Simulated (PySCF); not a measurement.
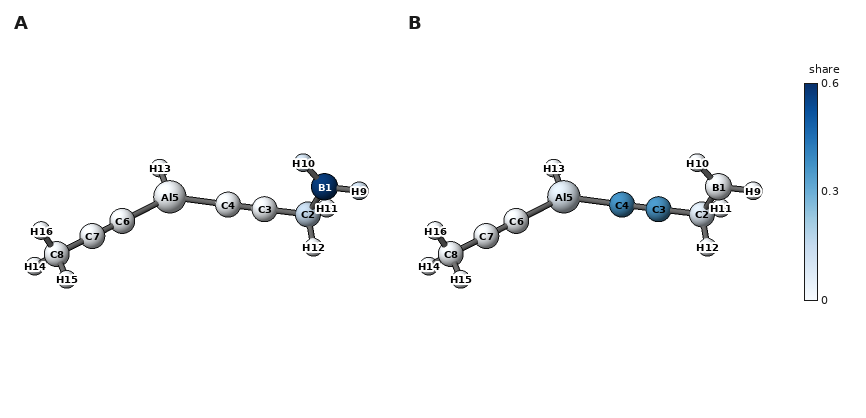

Each panel colours the atoms by their Löwdin share in one orbital (up to four of the largest shares; other atoms are shown as zero). The geometry was computed by an optimisation with GFN2-xTB. No frequency run is at hand to confirm it as a minimum. Computed with PBE0/def2-SVPD (PySCF 2.14.0).

The panels show the HOMO−2, LUMO, in some order. Which is which?

Answer. A: LUMO, −1.69 eV; B1 0.57, C2 0.14, H10 0.11, H9 0.10
B: HOMO−2, −7.54 eV; C4 0.37, C3 0.36, C2 0.07, Al5 0.06

The geometry is semi-empirical. Around Al, B such bond lengths and angles can be off by a tenth of an ångström or more and by several degrees, and values that hang on the shape move with them.

Timing: the TDDFT PBE0/def2-SVPD run behind this (16 atoms in its input) took 86 s of wall time on one thread of Arm Neoverse N1, with a peak memory of 0.91 GiB. The host was shared with other jobs.
